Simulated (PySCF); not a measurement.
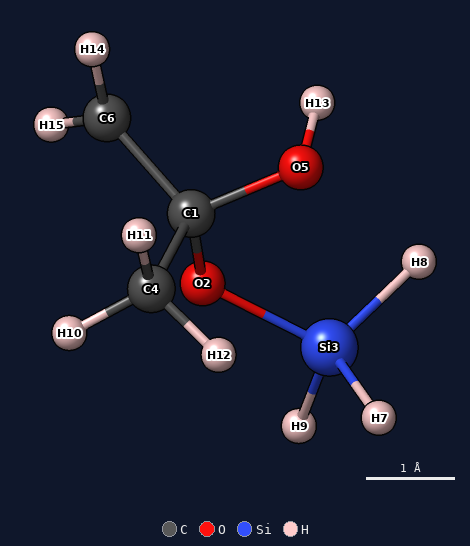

Figure 1. The structure as given in the input (ball-and-stick view, seen at a tilt; atoms are numbered from 1 in the order of the input). Bond lengths as drawn: C–C 1.49 to 1.52 Å, C–H 1.09 to 1.10 Å, C–O 1.41 Å, H–O 0.97 Å, H–Si 1.49 Å and O–Si 1.68 Å.

## C$_{3}$H$_{9}$O$_{2}$Si: EPR calculation

The run: EPR calculation of C$_{3}$H$_{9}$O$_{2}$Si, multiplicity 2, SMILES [CH2]C(C)(O)O[SiH3]. Method and program: UKS BHandHLYP, IGLO-III on C O Si, pcH-1 on H, non-relativistic, mean-field spin-orbit, GIAO (PySCF 2.14.0).

Input file
```
{"job": {"kind": "epr", "xc": "BHandHLYP"}, "charge": 0, "multiplicity": 2}
C     -0.433279     0.365105    -0.018852
O      0.855433     0.057641    -0.501275
Si     1.858769    -1.025421     0.292838
C     -1.449780    -0.576713    -0.650567
O     -0.497411     0.136252     1.371987
C     -0.710875     1.798103    -0.335094
H      1.196155    -2.339027     0.548664
H      2.383271    -0.478712     1.580485
H      3.000116    -1.217772    -0.644084
H     -1.396582    -0.506004    -1.744658
H     -2.465937    -0.328867    -0.313481
H     -1.223430    -1.609659    -0.345488
H     -0.069690     0.882934     1.810393
H     -1.627352     2.258705     0.040456
H     -0.085665     2.322078    -1.058708
```

The first line tells a small driver script what to run in PySCF; the rest is the geometry in Å.

Run as:
```bash
OMP_NUM_THREADS=1 python <driver script> task.json out
```

Log
```
UKS, coarse grid
  cycle   1  E = -559.47301191  |g| = 6.12e-01
  cycle   2  E = -559.45046865  |g| = 6.96e-01
  cycle   3  E = -559.61096563  |g| = 5.09e-02
  cycle   4  E = -559.61194950  |g| = 2.82e-02
  cycle   5  E = -559.61228014  |g| = 8.79e-03
  cycle   6  E = -559.61231521  |g| = 3.26e-03
  cycle   7  E = -559.61232436  |g| = 1.31e-03
  cycle   8  E = -559.61232595  |g| = 3.77e-04
UKS, final grid
  cycle   1  E = -559.61231026  |g| = 2.67e-04
  cycle   2  E = -559.61231029  |g| = 2.35e-04
  cycle   3  E = -559.61231031  |g| = 6.04e-05
  cycle   4  E = -559.61231032  |g| = 4.43e-05
  cycle   5  E = -559.61231032  |g| = 7.97e-06
E = -559.61231032 Eh   <S^2> = 0.7554 (exact 0.7500)
g shifts (ppm)      1          2          3
  rmc          -145       -145       -145
  gc             22         34         44
  oz_so         -75         58        458
  total        -199        -54        357
hyperfine (MHz)  atom isotope    a_iso     a_fc   dipolar eigenvalues
    0   13C     -38.88     -38.89     -1.58     -0.93      2.51
    1   17O      -1.00      -1.00     -2.31      0.78      1.54
    2  29Si       0.96       0.96     -0.29      0.11      0.17
    3   13C      38.86      38.87     -3.45     -3.11      6.56
    4   17O     -14.28     -14.28    -13.29      6.05      7.24
    5   13C     116.98     117.14    -78.86    -78.05    156.91
    6    1H      -0.28      -0.28     -0.81     -0.72      1.53
    7    1H      -0.18      -0.18     -1.02     -0.98      2.00
    8    1H       0.12       0.12     -0.69     -0.66      1.34
    9    1H       1.72       1.72     -4.77     -2.38      7.16
   10    1H      -0.78      -0.78     -4.14     -2.58      6.72
   11    1H      29.40      29.40     -2.56     -1.22      3.78
   12    1H      -7.02      -7.02     -9.29     -0.27      9.56
   13    1H     -72.60     -72.61    -39.21     -0.81     40.03
   14    1H     -77.08     -77.09    -39.45     -0.53     39.98
```

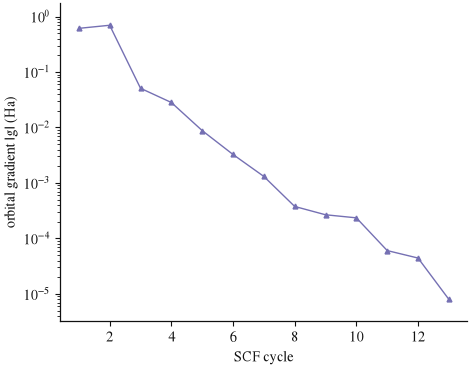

Figure 2. Convergence of the self-consistent field: orbital gradient |g| against the SCF cycle. All cycles printed in the log are drawn one after another.

Summary

| quantity | value |
| --- | --- |
| outcome | converged |
| total energy | −559.612310 hartree |
| ⟨S²⟩ | 0.755 |
| isotropic g | 2.0024 |
| hardware | 1 CPU thread, shared host |
| wall time | 1.7 min |
| peak memory | 1.1 GiB |

Hardware: one thread of Arm Neoverse V1. The machine was shared with other jobs.
